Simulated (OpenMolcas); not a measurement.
# CCSD(T)/6-31G run of C3H8O2 (SMILES CC(O)CO)

Aim: the vertical ionisation energy of C3H8O2 at CCSD(T)/6-31G, from 2 runs. 

The calculation is run with OpenMolcas 26.06.

2 further runs of the same task are left out: 2 that didn't finish.

## Step 1: The structure to begin with

The species is C3H8O2 (13 atoms), meant as a singlet with charge 0. As SMILES, `CC(O)CO`. The coordinates come from a GFN2-xTB relaxation. This is one conformer, not always the lowest.

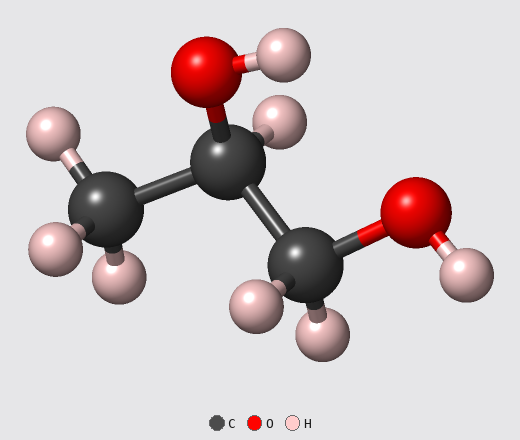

Viewed from a chosen angle; carbon dark grey, oxygen red, hydrogen pink.

## Step 2: The energy at CCSD(T)/6-31G

File job.inp:

```
* C3H8O2 CCSD(T)
&GATEWAY
BasLib=$CurrDir
Coord
13
bohr
C     -2.75047748     0.90652052     1.13432700
C     -0.21533429     1.01527426    -0.22287430
O      1.44511136     2.51768212     1.21403565
C      0.90500874    -1.63342257    -0.58600407
O      3.25516663    -1.34363307    -1.82999188
H     -3.46728839     2.81310300     1.38144649
H     -2.50834687     0.05797680     2.98871525
H     -4.10112143    -0.19297883     0.04879273
H     -0.46090420     1.86376129    -2.11069180
H      3.11194429     2.29442987     0.50710801
H      1.17215932    -2.52467410     1.26970698
H     -0.39115441    -2.79411125    -1.71439733
H      4.00523673    -2.97994692    -2.08017272
Basis=6-31G
Group=NoSym
&SEWARD
&SCF
PrOrbitals=1 1
&RASSCF
FileOrb=$Project.ScfOrb
Spin=1
Nactel=0 0 0
Inactive=21
Ras2=0
OutOrbitals=Canonical
OrbListing=Nothing
&MOTRA
JobIph
Frozen=5
&CCSDT
CCT
Triples=2
Iterations=50
Extrapolation=5 4
```

The basis set 6-31G is read from a file made from the Basis Set Exchange's data (not shown).

Run with:

```console
$ export MOLCAS_MEM=1860
$ pymolcas job.inp > job.log
```

The program printed:

```text
--- Start Module: gateway ---
[...]
--- Stop Module: gateway /rc=_RC_ALL_IS_WELL_ ---
[...]
      Basis functions           61
[...]
       Convergence after  10 Iterations
[...]
::    Total SCF energy                               -267.8541544996
[...]
      Total spin, S                                     0.0000000000
[...]
      Number of active orbitals                  0
[...]
      Spin quantum number                      0.0
[...]
      Active orbitals                            0
[...]
      Number of CSFs                             1
[...]
      Number of root(s) required                 1
[...]
      Convergence after  4 iterations
[...]
      Natural orbitals and occupation numbers for root  1
      ************************************************************************************************************************
      *                                                    Final results                                                     *
      ************************************************************************************************************************
[...]
::    RASSCF root number  1 Total energy:   -267.85415450
[...]
      Total electronic charge=   42.000000
      Total            charge=   -0.000000
[...]
      Dipole Moment (debye):
      Origin of the operator (angstrom)=    0.3325    0.1445   -0.0393
                   X= -3.6160E-01               Y= -3.2015E+00               Z= -1.0409E+00           Total=  3.3858E+00
      Quadrupole Moment (debye*angstrom):
[...]
--- Start Module: motra ---
[...]
      *** WARNING: Default frozen orbitals is overwritten by user input.
      *** Default values:   5
[...]
--- Stop Module: motra /rc=_RC_ALL_IS_WELL_ ---
--- Start Module: ccsdt ---
[...]
      Convergence after                    11  Iterations
      Total energy (diff) :    -268.41143054      -0.00000007
[...]
 METHOD                       : CCSD+T(CCSD)+<T3(1)WT1> = CCSD(T)
[...]
       CCSD     =      -268.4114305365789
[...]
--- Stop Module: ccsdt /rc=_RC_ALL_IS_WELL_ ---
[...]
```

It took 17 s on 1 thread of Arm Neoverse V2, shared host; peak memory 0.4 GiB.

## Step 3: The doublet cation at the same level

File job.inp:

```
* C3H8O2 CCSD(T)
>>> EXPORT MOLCAS_PRINT=2

&gateway
  baslib=$CurrDir
  coord
  13
  bohr
  C     -2.75047748     0.90652052     1.13432700
  C     -0.21533429     1.01527426    -0.22287430
  O      1.44511136     2.51768212     1.21403565
  C      0.90500874    -1.63342257    -0.58600407
  O      3.25516663    -1.34363307    -1.82999188
  H     -3.46728839     2.81310300     1.38144649
  H     -2.50834687     0.05797680     2.98871525
  H     -4.10112143    -0.19297883     0.04879273
  H     -0.46090420     1.86376129    -2.11069180
  H      3.11194429     2.29442987     0.50710801
  H      1.17215932    -2.52467410     1.26970698
  H     -0.39115441    -2.79411125    -1.71439733
  H      4.00523673    -2.97994692    -2.08017272
  basis=6-31G
  group=NoSym

&seward

&scf
  uhf
  charge=1
  spin=2
  prorbitals=1 1

&rasscf
  fileorb=$Project.UnaOrb
  spin=2
  nactel=1 0 0
  inactive=20
  ras2=1
  outorbitals=Canonical
  orblisting=Nothing

&motra
  jobiph
  frozen=5

&ccsdt
  cct
  triples=3
  iterations=50
  extrapolation=5 4
```

The basis set 6-31G is read from a file made from the Basis Set Exchange's data (not shown).

Run with:

```console
$ export MOLCAS_MEM=1860
$ pymolcas job.inp > job.log
```

The program printed:

```text
--- Start Module: gateway ---
[...]
--- Stop Module: gateway /rc=_RC_ALL_IS_WELL_ ---
[...]
      Basis functions           61
[...]
       Convergence after  23 Iterations
[...]
::    Total SCF energy                               -267.5179346753
[...]
      Total spin, S                                     0.5049594074
[...]
      Number of active orbitals                  1
[...]
      Spin quantum number                      0.5
[...]
      Active orbitals                            1
[...]
      Number of CSFs                             1
[...]
      Number of root(s) required                 1
[...]
      Convergence after  9 iterations
[...]
      printout of CI-coefficients larger than  0.05 for root  1
      energy=    -267.514403
      conf/sym  1     Coeff  Weight
             1  u   1.00000 1.00000
      Natural orbitals and occupation numbers for root  1
      sym 1:   1.000000
      ************************************************************************************************************************
      *                                                    Final results                                                     *
[...]
::    RASSCF root number  1 Total energy:   -267.51440335
[...]
      Total electronic charge=   41.000000
      Total            charge=    1.000000
[...]
      Dipole Moment (debye):
      Origin of the operator (angstrom)=    0.3325    0.1445   -0.0393
                   X=  1.7213E-01               Y= -1.4430E-01               Z=  4.1210E-01           Total=  4.6934E-01
      Center of Charge (angstrom)
[...]
--- Start Module: motra ---
[...]
      *** WARNING: Default frozen orbitals is overwritten by user input.
      *** Default values:   5
[...]
--- Stop Module: motra /rc=_RC_ALL_IS_WELL_ ---
--- Start Module: ccsdt ---
[...]
      Convergence after                    34  Iterations
      Total energy (diff) :    -268.05289333       0.00000010
[...]
 METHOD                       : CCSD+T(CCSD)+<T3(1)WT1>+<T3(1)UT2> = CCSD(T)
[...]
       CCSD     =      -268.0528933269472
[...]
--- Stop Module: ccsdt /rc=_RC_ALL_IS_WELL_ ---
[...]
```

Wall time 32 s (1 thread of Arm Neoverse V2, shared host); peak memory 0.4 GiB.

## Step 4: What came out

At CCSD(T)/6-31G, 5 core orbitals frozen:

| quantity | value |
| --- | --- |
| singlet C3H8O2: total energy | -268.42252 Eh |
| singlet C3H8O2: dipole moment (mean-field density) | 3.39 D |
| singlet C3H8O2: HOMO energy (Hartree–Fock orbitals) | -11.57 eV |
| singlet C3H8O2: LUMO energy (Hartree–Fock orbitals) | 5.57 eV |
| singlet C3H8O2: HOMO–LUMO gap (Hartree–Fock orbitals) | 17.14 eV |
| singlet C3H8O2: correlation energy (5 core orbitals frozen) | -568.4 mEh |
| singlet C3H8O2: (T) correction | -11.09 mEh |
| doublet cation: total energy | -268.06469 Eh |
| doublet cation: (T) correction | -11.79 mEh |
| vertical ionisation energy (to the doublet cation) | 9.737 eV |

In words: Removing an electron at fixed nuclei costs 9.74 eV (940 kJ/mol). Mulliken charges (singlet C3H8O2) of the mean-field density run from -0.76 on O5 to +0.43 on H10. The triples (singlet C3H8O2) make up 2.0 % of the correlation energy.
